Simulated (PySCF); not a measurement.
# C$_{6}$H$_{18}$Re (charge +2): single-point calculation

The run: single-point calculation of C$_{6}$H$_{18}$Re, charge +2, multiplicity 2. Method and program: UKS PBE, Re def2-SVP with ECP60, C def2-SVP, H def2-SVP; non-relativistic Hamiltonian with a scalar-relativistic core potential; density fitting (PySCF 2.14.0).

It belongs to a series of runs on one base structure; here: vertical cation, multiplicity 2.

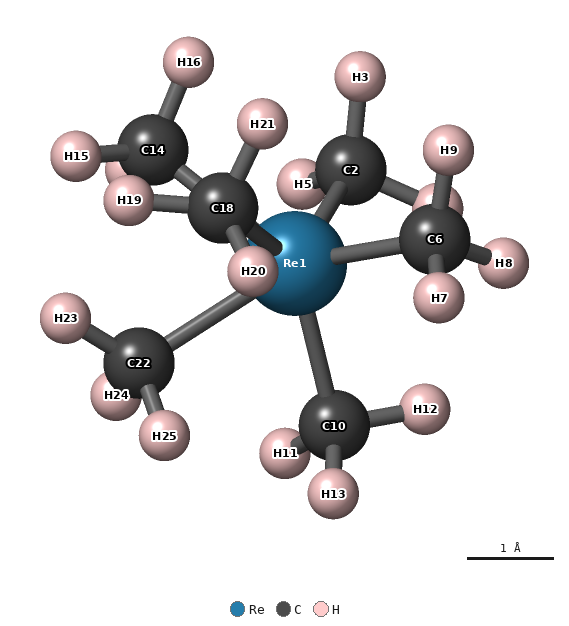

Figure 1. The input geometry (ball-and-stick view, seen at a tilt; atoms are numbered from 1 in the order of the input). Sticks mark near contacts.

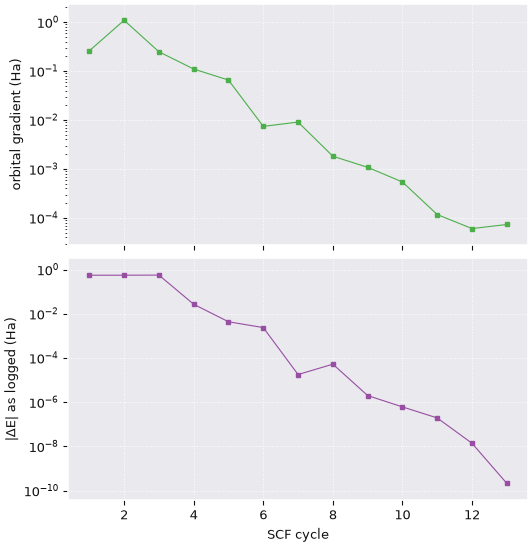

Figure 2. Convergence of the self-consistent field: orbital gradient and size of the energy change against the SCF cycle. The residual comes down, with one marked jump up, by a factor of about 4, at step 2.

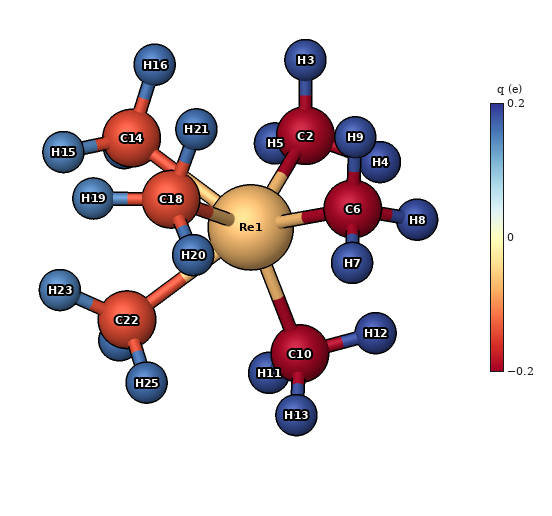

Figure 3. Mulliken charges, as the colour of each atom (ball-and-stick view, seen at a tilt; atoms are numbered from 1 in the order of the input). By element: Re −0.07, C −0.19 to −0.14 and H +0.15 to +0.19 e.

These pictures come from the run below.

Input file:
```python
mol = gto.M(atom='''
Re     0.00000     0.00000     0.24014
C      1.81093    -0.11738     1.24410
H      2.48677     0.74669     1.09067
H      1.42151    -0.09214     2.29100
H      2.36957    -1.06145     1.09067
C     -0.80381     1.62700     1.24410
H     -1.89004     1.78026     1.09067
H     -0.63096     1.27713     2.29100
H     -0.26554     2.58284     1.09067
C     -1.00711    -1.50962     1.24410
H     -0.59673    -2.52695     1.09067
H     -0.79055    -1.18500     2.29100
H     -2.10403    -1.52138     1.09067
C      1.50908    -0.09781    -1.33481
H      1.14654    -0.07431    -2.37372
H      2.17773     0.76722    -1.15151
H      2.06047    -1.04192    -1.15151
C     -0.66983     1.35580    -1.33481
H     -0.50891     1.03009    -2.37372
H     -1.75330     1.50236    -1.15151
H     -0.12790     2.30538    -1.15151
C     -0.83925    -1.25799    -1.33481
H     -0.63763    -0.95578    -2.37372
H     -0.42443    -2.26958    -1.15151
H     -1.93257    -1.26346    -1.15151''',
    basis={'Re': 'def2-SVP', 'C': 'def2-SVP', 'H': 'def2-SVP'},
    ecp={'Re': 'def2-SVP'},
    charge=2, spin=1)
mf = dft.UKS(mol, xc='PBE')
mf.grids.atom_grid = (50, 194)  # f atoms: at least (60, 302), unpruned
mf = mf.density_fit()  # Re def2-universal-JKFIT, C def2-universal-JKFIT, H def2-universal-JKFIT
mf.conv_tol = 1e-08; mf.max_cycle = 55
mf.kernel(dm0)
```

The script is an equivalent of the set-up of the self-consistent field. The run itself was carried out by a driver, which started from the orbitals of the step before it where there was one and computed the further properties.

Command:
```bash
OMP_NUM_THREADS=4 python <driver script>
```

The program's output:
```
init E= -316.941577184798
  HOMO = -0.418951668659  LUMO = -0.41490849304  gap/eV = 0.11002
cycle= 1 E= -316.388748580474  delta_E= 0.553  |g|= 0.259  |ddm|= 0.74
cycle= 2 E= -315.836043435406  delta_E= 0.553  |g|= 1.09  |ddm|= 1.59
  HOMO = -0.632439401454  LUMO = -0.626508359799  gap/eV = 0.16139
cycle= 3 E= -316.395635823802  delta_E= -0.56  |g|= 0.248  |ddm|= 1.36
  HOMO = -0.614712407583  LUMO = -0.611216402335  gap/eV = 0.09513
cycle= 4 E= -316.422478550283  delta_E= -0.0268  |g|= 0.11  |ddm|= 0.412
  HOMO = -0.61364521266  LUMO = -0.605748601789  gap/eV = 0.21488
cycle= 5 E= -316.42680224361  delta_E= -0.00432  |g|= 0.0654  |ddm|= 0.208
  HOMO = -0.612010670066  LUMO = -0.604893863097  gap/eV = 0.19366
cycle= 6 E= -316.429160239027  delta_E= -0.00236  |g|= 0.00741  |ddm|= 0.0741
  HOMO = -0.611890842251  LUMO = -0.604631383349  gap/eV = 0.19754
cycle= 7 E= -316.429142559651  delta_E= 1.77e-05  |g|= 0.00908  |ddm|= 0.0431
  HOMO = -0.612024140962  LUMO = -0.604491869058  gap/eV = 0.20496
cycle= 8 E= -316.429194629116  delta_E= -5.21e-05  |g|= 0.00182  |ddm|= 0.0269
  HOMO = -0.6120708201  LUMO = -0.604439036969  gap/eV = 0.20767
cycle= 9 E= -316.429196607656  delta_E= -1.98e-06  |g|= 0.00108  |ddm|= 0.00384
  HOMO = -0.612082688574  LUMO = -0.60443501333  gap/eV = 0.20810
cycle= 10 E= -316.42919721442  delta_E= -6.07e-07  |g|= 0.000542  |ddm|= 0.00225
  HOMO = -0.612088581492  LUMO = -0.604433676168  gap/eV = 0.20830
cycle= 11 E= -316.429197406499  delta_E= -1.92e-07  |g|= 0.000117  |ddm|= 0.000768
  HOMO = -0.61209045848  LUMO = -0.60443304942  gap/eV = 0.20837
cycle= 12 E= -316.429197420235  delta_E= -1.37e-08  |g|= 6.06e-05  |ddm|= 0.000308
  HOMO = -0.612089253705  LUMO = -0.6044309193  gap/eV = 0.20839
cycle= 13 E= -316.429197420445  delta_E= -2.1e-10  |g|= 7.34e-05  |ddm|= 0.000309
  HOMO = -0.6120876108  LUMO = -0.604433264088  gap/eV = 0.20829
Extra cycle  E= -316.429197385359  delta_E= 3.51e-08  |g|= 0.000243  |ddm|= 0.000698
converged SCF energy = -316.429197385359  <S^2> = 0.75128897  2S+1 = 2.0012886
```

Key numbers:

```tsv
quantity	value
outcome	converged
total energy	−316.429197 hartree
⟨S²⟩	0.751
hardware	4 threads of Arm Neoverse V2, 128 GiB of memory available, shared host
wall time	20 s (CPU time 78 s)
peak memory	6.5 GiB
```
